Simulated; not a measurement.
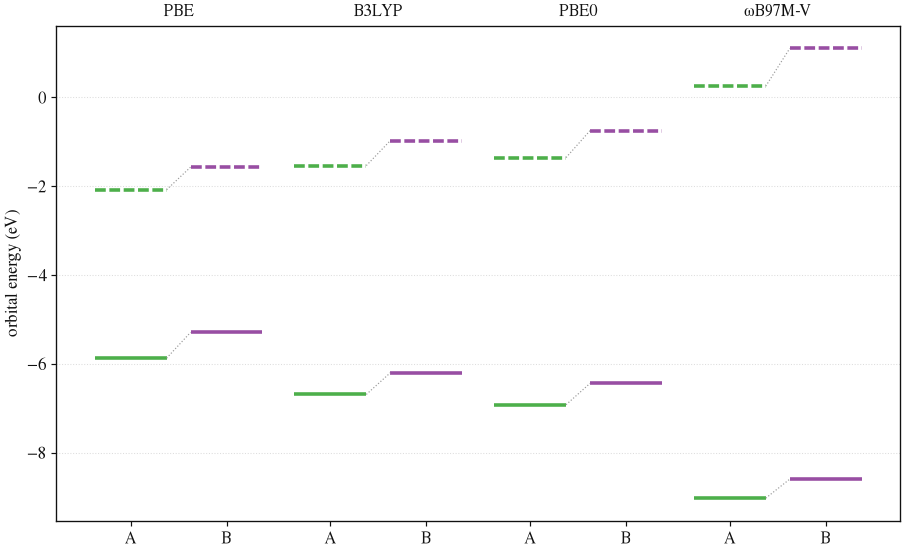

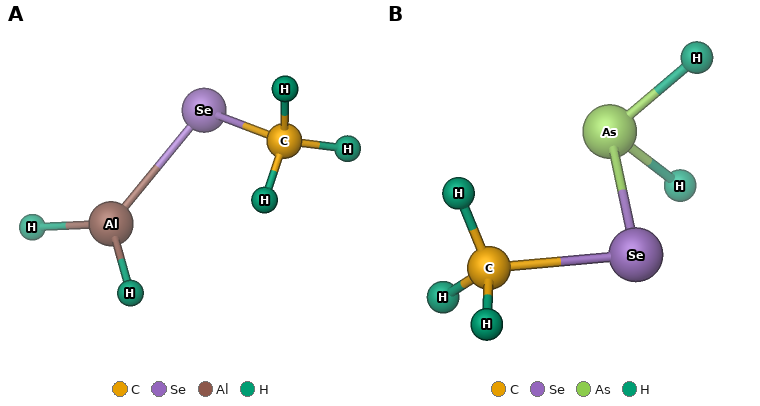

One change: A, CH₅AlSe (SMILES C[Se][AlH2]), becomes B, CH₅AsSe (SMILES C[Se][AsH2]). AlH₂ on Se is replaced by AsH₂. HOMO (solid) and LUMO (dashed) computed in def2-TZVPP at PBE0-D4/def2-TZVP geometries, both minima by their frequencies, gas phase. Empty levels above zero depend strongly on the basis.

### What does the change do to HOMO and LUMO?

PBE: the HOMO rises by 0.58 eV, the LUMO rises by 0.51 eV, and the separation goes from 3.79 to 3.72 eV. B3LYP: the HOMO rises by 0.49 eV, the LUMO rises by 0.56 eV, and the separation goes from 5.16 to 5.23 eV. PBE0: the HOMO rises by 0.48 eV, the LUMO rises by 0.61 eV, and the separation goes from 5.57 to 5.69 eV. ωB97M-V: the HOMO rises by 0.43 eV, the LUMO rises by 0.85 eV, and the separation goes from 9.28 to 9.70 eV.

### Do the functionals agree on the effect?

They agree on the direction for both levels; the HOMO shift lies between 0.43 and 0.58 eV and the LUMO shift between 0.51 and 0.85 eV, while the separations themselves differ by up to 6.0 eV between functionals.
